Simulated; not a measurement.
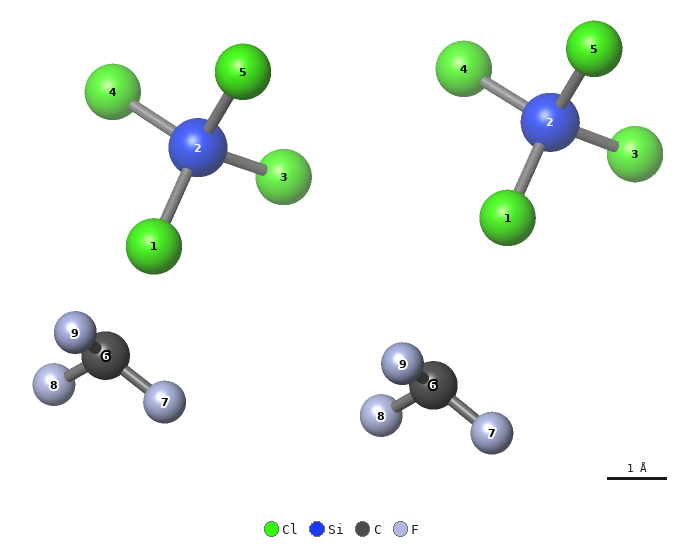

Two geometries of SiCCl4F3 (multiplicity 2) (started from a transition state, displaced along its imaginary mode), drawn at one scale. One is the start of a relaxation, the other its converged end. A ball-and-stick model, seen from a free direction.

Method: UKS PBE0-D4/def2-TZVP. (force threshold 0.005 eV/Å; at most 200 steps)

**Which one is relaxed?**

The right one is the relaxed one. Over 8 accepted moves (10 points after the start) the energy falls by 0.543 eV. The largest force component goes from 1.8 to 0.0023 eV/Å. The line search rejected the trial steps at points 4, 8 of the run, counted from 0. The largest moves after the best rigid fit, 0.66 Å, are those of F7, F8 and F9. By element the largest moves are F 0.66 Å, C 0.63 Å, Cl 0.60 Å, Si 0.54 Å. Near-neighbour distances that change, for instance: Cl1–C6 2.298 → 3.527 Å, Cl1–Si2 2.089 → 2.024 Å, Si2–Cl3 2.035 → 2.021 Å, C6–F7 1.303 → 1.312 Å. The run took about 50 s of wall time on a shared GPU.

Hardware: one NVIDIA H100 GPU, with 4 threads of AMD EPYC 7R13. The host and GPU were shared, and the program was a development build.
